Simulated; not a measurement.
# Ti2BeO3: one candidate structure

Where does Ti2BeO3 go from the start given, ScCo3B2 type (P6/mmm, No. 191)?

Method: DFT PBE, scalar-relativistic, plane waves, PAW.

### 1 Starting point

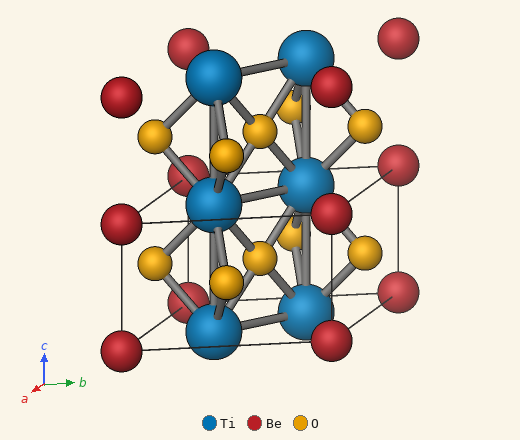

Start, viewed slightly off an axis; titanium blue, beryllium red, oxygen amber. 1×1×2 cells are drawn. Atoms on the faces are drawn again on the opposite ones.

Coordinates:

```cif
data_structure
_symmetry_space_group_name_H-M 'P6/mmm'
_symmetry_Int_Tables_number 191
_cell_length_a 4.7977
_cell_length_b 4.7977
_cell_length_c 2.9214
_cell_angle_alpha 90.000
_cell_angle_beta 90.000
_cell_angle_gamma 120.000
_cell_volume 58.24
loop_
_atom_site_label
_atom_site_type_symbol
_atom_site_symmetry_multiplicity
_atom_site_Wyckoff_symbol
_atom_site_fract_x
_atom_site_fract_y
_atom_site_fract_z
_atom_site_occupancy
Ti1 Ti 2 c 0.33333 0.66667 0.00000 1
Be1 Be 1 a 0.00000 0.00000 0.00000 1
O1 O 3 g 0.50000 0.00000 0.50000 1
```

### 2 Probe: one point at the start

The input, input.yaml:

```yaml
crystal:
  lattice:
    - [4.7977086612, 0.0, 0.0]
    - [-2.3988543306, 4.1549375805, 0.0]
    - [0.0, 0.0, 2.9214105965]
  atoms:
    - { symbol: Ti, position: [0.3333333333, 0.6666666667, 0.0], spin: 1.0 }
    - { symbol: Ti, position: [0.6666666667, 0.3333333333, 0.0], spin: 1.0 }
    - { symbol: Be, position: [0.0, 0.0, 0.0] }
    - { symbol: O, position: [0.5, 0.0, 0.5] }
    - { symbol: O, position: [0.5, 0.5, 0.5] }
    - { symbol: O, position: [0.0, 0.5, 0.5] }
basis:
  ecutwfc: 420
kpoints:
  mp_grid: { grid: [6, 6, 6] }
hamiltonian:
  xc: pbe
scf:
  occupations: { method: gaussian, width: 0.1 }
  lower_state_search: "off"
output:
  forces: true
  stress: true
  eigenvalues: true
  populations: true
magnetization:
  spin_polarized: true
```

The run is started by

```console
dft run input.yaml --threads 1 --pin off --max-ram 2560MiB --backend cpu --events-out ev --progress --plain --runs-dir out
```

The program printed, cut to the lines that bear on the results:

```text
Warning: RAYON_NUM_THREADS=1 ignored (pool sized by the plan → 1); use --threads N
[...]
Pseudopotentials: kind: paw
Pseudopotential: Ti, paw, valence charge 12, recommended cutoff 420 eV (normal), Ti.paw
Pseudopotential: Be, paw, valence charge 2, recommended cutoff 420 eV (normal), Be.paw
Pseudopotential: O, paw, valence charge 6, recommended cutoff 420 eV (normal), O.paw
Functional definition: PBE
[...]
Crystal: 6 atoms, lattice volume = 58.236 Å³
Basis set: ecut = 420 eV, 1125 PW (Γ), exchange–correlation on 72×72×40 points (8 copies of the dense FFT grid, shifted against one another)
Bands: 29, of which v1, the nominal top of the filled ones, is band 22 counted from 1 (21 counted from 0)
Symmetry: 24 space group operations
Space group: P6/mmm (ITA 191), of the structure as read, at distance tolerance 3.9e-5 Å
[...]
WARN: the starting moments were not kept: the SCF closed with an absolute magnetisation of 5.3e-6 μB, where they sum to 2 μB in size (2 sites). That is at most 0.1 of that sum. Measured as dr2_m measures the in/out step, that magnetisation stands 2.9e-12 eV from none, at or under the [...]
--- Forces (eV/Å), atoms counted from 1 ---
  atom   1  Ti     0.00000000    -0.00000000     0.00000000
  atom   2  Ti     0.00000000     0.00000000     0.00000000
  atom   3  Be    -0.00000000     0.00000000     0.00000000
  atom   4  O      0.00000000     0.00000000     0.00000000
  atom   5  O      0.00000000     0.00000000     0.00000000
  atom   6  O      0.00000000     0.00000000     0.00000000
[...]
--- Stress (GPa, compression-positive) ---
       26.519099       0.000000       0.000000
        0.000000      26.519099       0.000000
        0.000000       0.000000      -0.277474
  P = ⅓ Tr σ = 17.5869 GPa (175.869 kbar)
--- Band table (eV; the first three rows and the last of 56) ---
[...]
--- Löwdin populations: 6 sites ---
  site symbol       q [e]    m [muB]
     0     Ti     11.2399     0.0000
     1     Ti     11.2399     0.0000
     2     Be      1.0261    -0.0000
     3      O      6.6528    -0.0000
     4      O      6.6528    -0.0000
     5      O      6.6528    -0.0000
  spilling = 0.012172 (of n_electrons = 44.000000)
```

Run time: 13 s. Hardware: 1 thread of Arm Neoverse V2, shared host; peak memory 0.37 GiB.

By site:

| atom | Löwdin electrons |
| --- | --- |
| Ti1 | 11.24 |
| Ti2 | 11.24 |
| Be3 | 1.03 |
| O4 | 6.65 |
| O5 | 6.65 |
| O6 | 6.65 |

The Löwdin counts miss 0.54 of the 44 electrons, which the atomic orbitals do not span, so they are no charges.

Read-out: pressure 17.6 GPa, largest force 0.00 eV/Å, gap on this mesh none (metal). Stress or forces are large, so a loose relaxation on a coarse mesh comes first.

[end of part 1 of 3]
